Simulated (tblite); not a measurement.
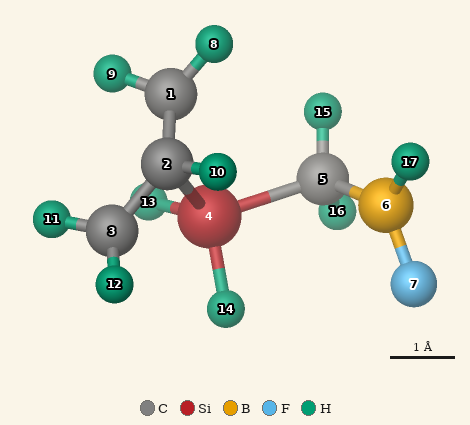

Fig. 1: The structure (ball-and-stick view, seen at a tilt; atoms are numbered from 1 in the order of the input). Bond lengths as drawn: B–C 1.55 Å, B–F 1.32 Å, B–H 1.18 Å, C–C 1.39 to 1.41 Å, C–H 1.08 to 1.09 Å, C–Si 1.94 to 2.09 Å and H–Si 1.45 to 1.49 Å.

## Relaxed scan of C4H10BFSi

- system: C4H10BFSi, SMILES C=CC[SiH2]CBF
- method: GFN2-xTB relaxed scan under a harmonic restraint, gas phase (tblite 0.8.0)

**Input file**
```
{"job": {"xc": "GFN2-xTB", "basis": "xTB", "coordinate": [["d", [3, 2], 1], ["d", [3, 0], -1]], "kind": "drive"}, "charge": 0, "multiplicity": 1}
C     -1.676922     0.459830     0.296460
C     -1.125683    -0.752087     0.763559
C     -1.129926    -1.911653    -0.002088
Si     0.085668    -0.250376    -0.865835
C      1.159542     1.308492    -0.464168
B      2.086857     1.065911     0.753151
F      3.202398     0.372320     0.580568
H     -1.659938     1.307116     0.963944
H     -2.559492     0.396066    -0.322068
H     -0.494132    -0.719264     1.641230
H     -1.941987    -2.088596    -0.685194
H     -0.638490    -2.793115     0.371775
H     -0.704561    -0.142799    -2.079349
H      1.186660    -1.237532    -1.082160
H      0.515909     2.174201    -0.341053
H      1.746415     1.446867    -1.368650
H      1.875281     1.416804     1.856052
```

The first line tells a small driver script what to run in tblite; the rest is the geometry in Å.

Run on 1 CPU thread, shared host.

Launched with:
```bash
OMP_NUM_THREADS=1 python <driver script> task.json out
```

**What the program printed**
```
point  coordinate     E/eV
  0     -0.196     -579.84442
  1     -0.412     -580.17760
  2     -0.564     -580.49062
  3     -0.703     -580.74244
  4     -0.843     -580.95098
  5     -0.981     -581.10073
  6     -1.120     -581.19923
  7     -1.261     -581.25347
```

**Summary**

```tsv
quantity	value
outcome	converged
wall time	2 s
peak memory	0.19 GiB
```

Hardware: one thread of Arm Neoverse V1. The machine was shared with other jobs.
